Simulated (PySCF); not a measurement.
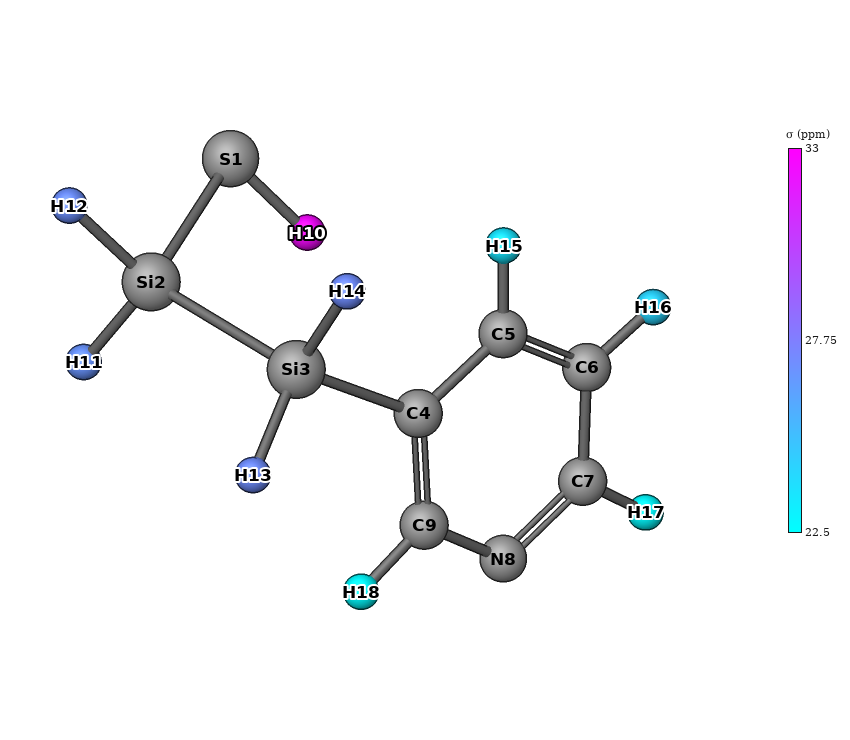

Atoms are coloured by their isotropic NMR shieldings (H only, the others grey). The computed structure is the end point of a GFN2-xTB optimisation. No frequency run is at hand to confirm it as a minimum. Level of theory: GIAO PBE0/pcSseg-1 NMR shielding, non-relativistic, gas phase (PySCF 2.14.0).

Which H atom is the most shielded (lowest chemical shift)?

Answer. H10 (32.63 ppm).

Which H atom is the least shielded (highest chemical shift)?

Answer. H18 (22.67 ppm).

How wide is the range of H shifts?

Answer. 9.96 ppm.

Give the isotropic NMR shieldings of the H atoms atom by atom.

```csv
atom,σ (ppm)
H10,32.63
H11,26.87
H12,27.05
H13,27.10
H14,27.17
H15,23.56
H16,24.25
H17,22.71
H18,22.67
```

The geometry is semi-empirical. Around Si such bond lengths and angles can be off by a tenth of an ångström or more and by several degrees, and values that hang on the shape move with them.

Cost: the PBE0/pcSseg-1 NMR shielding run behind this (18 atoms in its input) took 82 s on one thread of Arm Neoverse N1, with a peak memory of 1.1 GiB. The host was shared, so the time is rough.
